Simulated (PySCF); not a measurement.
**NMR shielding calculation, with input and output: C$_{3}$HClO$_{3}$**

The run: NMR shielding calculation of C$_{3}$HClO$_{3}$, SMILES O=c1occ(Cl)o1. Method and program: GIAO revPBE/pcSseg-1 NMR shielding, non-relativistic, gas phase (PySCF 2.14.0).

The geometry comes from this level: GFN2-xTB. Figures and captions count atoms from 1; the log counts them from 0 in places.

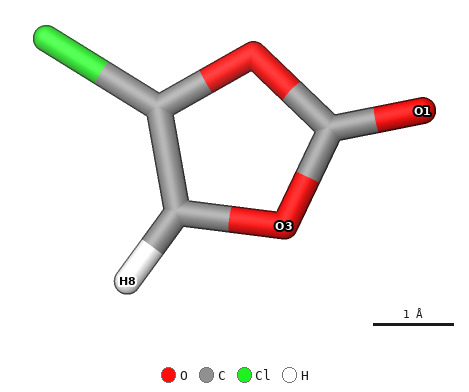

Fig. 1: The structure as given in the input (stick view, seen at an oblique angle; atoms are numbered from 1 in the order of the input).

**The input**
```
{"job": {"kind": "nmr", "xc": "revPBE", "basis": "pcSseg-1", "pop": true}, "charge": 0, "multiplicity": 1}
O      2.484481    -0.361624     0.358373
C      1.329949    -0.164448     0.195566
O      0.747740     1.034644    -0.034405
C     -0.598180     0.828562    -0.165961
C     -0.832738    -0.483342    -0.016599
Cl    -2.248749    -1.394028    -0.061616
O      0.355396    -1.120834     0.209060
H     -1.228841     1.670483    -0.353503
```

The first line tells a small driver script what to run in PySCF; the rest is the geometry in Å.

Run on 1 CPU thread, shared host.

Run as:
```bash
OMP_NUM_THREADS=1 python <driver script> task.json out
```

**What the program printed**
```
coarse grid: 8760 points
cycle   1  E = -800.2519772050  dE =  1.598e+00  |g| = 1.055e+00  |ddm| = 2.973e+00
cycle   2  E = -798.9928681219  dE =  1.259e+00  |g| = 2.679e+00  |ddm| = 2.721e+00
cycle   3  E = -800.3786110442  dE = -1.386e+00  |g| = 5.954e-01  |ddm| = 2.474e+00
cycle   4  E = -800.4437173937  dE = -6.511e-02  |g| = 2.036e-01  |ddm| = 5.306e-01
cycle   5  E = -800.4504733515  dE = -6.756e-03  |g| = 5.229e-02  |ddm| = 1.424e-01
cycle   6  E = -800.4509501808  dE = -4.768e-04  |g| = 2.686e-02  |ddm| = 5.859e-02
cycle   7  E = -800.4510832079  dE = -1.330e-04  |g| = 1.191e-02  |ddm| = 2.947e-02
cycle   8  E = -800.4511108572  dE = -2.765e-05  |g| = 3.907e-03  |ddm| = 1.094e-02
cycle   9  E = -800.4511143117  dE = -3.455e-06  |g| = 7.557e-04  |ddm| = 3.674e-03
final grid: 84368 points
cycle  10  E = -800.5467278446  dE =  5.241e-06  |g| = 2.423e-02  |ddm| = 3.096e-02
cycle  11  E = -800.5464320225  dE =  2.958e-04  |g| = 4.751e-02  |ddm| = 3.847e-02
cycle  12  E = -800.5468194540  dE = -3.874e-04  |g| = 4.104e-03  |ddm| = 2.765e-02
cycle  13  E = -800.5468218000  dE = -2.346e-06  |g| = 2.254e-03  |ddm| = 4.026e-03
cycle  14  E = -800.5468227136  dE = -9.136e-07  |g| = 2.762e-04  |ddm| = 1.436e-03
cycle  15  E = -800.5468227325  dE = -1.886e-08  |g| = 7.212e-05  |ddm| = 3.757e-04
cycle  16  E = -800.5468227336  dE = -1.044e-09  |g| = 2.222e-05  |ddm| = 6.789e-05
cycle  17  E = -800.5468227337  dE = -1.037e-10  |g| = 9.573e-06  |ddm| = 2.819e-05
```

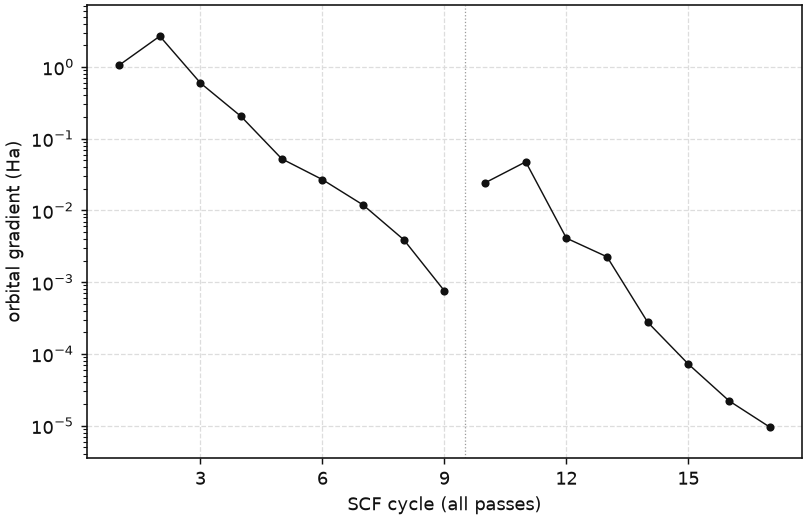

Fig. 2: Convergence of the self-consistent field: orbital gradient against the SCF cycle. The dotted line marks the change from a coarse to the final integration grid. The first 9 cycles use a coarse grid, the final grid takes over at cycle 10, and the field converges after 17 cycles in all.

```
converged SCF energy = -800.5468227337

GIAO shielding tensors (ppm)
atom      isotropic    diamagn.    paramagn.     s11        s22        s33       span
  0 O       41.244     396.528    -355.284   -121.529    -37.900    283.160    404.689
  1 C       32.616     249.069    -216.453    -57.548     31.965    123.429    180.978
  2 O       89.749     396.707    -306.958    -36.596    120.845    184.996    221.593
  3 C       53.442     250.511    -197.069    -13.460     70.674    103.113    116.573
  4 C       43.124     252.822    -209.698    -21.932     74.020     77.285     99.216
  5 Cl     740.577    1145.512    -404.935    563.102    695.608    963.020    399.918
  6 O       78.331     398.755    -320.424    -37.084    100.117    171.962    209.046
  7 H       24.935      30.110      -5.175     22.897     25.288     26.619      3.722
```

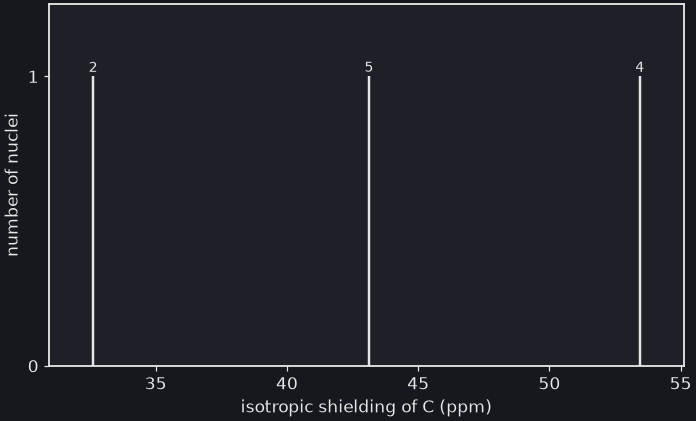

Fig. 3: Isotropic shieldings of the carbon nuclei in this fixed geometry, labelled by atom number; shielding grows to the right, so chemical shift grows to the left. The least shielded is C2 (32.6 ppm), the most shielded C4 (53.4 ppm).

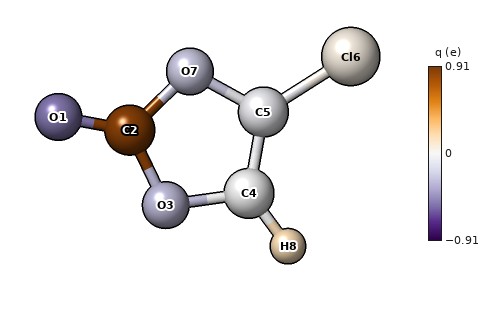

Fig. 4: ESP-fitted charges, as the colour of each atom (ball-and-stick view, seen on its broad side; atoms are numbered from 1 in the order of the input). By element: O −0.53 to −0.23, C −0.05 to +0.87, Cl +0.05 and H +0.18 e.

**Results in brief**

- outcome: converged
- total energy: −800.546823 hartree
- HOMO: −6.16 eV
- LUMO: −1.32 eV
- dipole moment: 3.78 D
- isotropic shielding, O: 41.2 to 89.7 ppm
- isotropic shielding, C: 32.6 to 53.4 ppm
- isotropic shielding, Cl: 740.6 ppm
- isotropic shielding, H: 24.9 ppm
- wall time: 13 s
- peak memory: 0.59 GiB

**Notes**

Settings chosen away from the usual ones: revPBE/pcSseg-1.

Hardware used: one thread of Arm Neoverse V2. The machine was shared with other jobs.
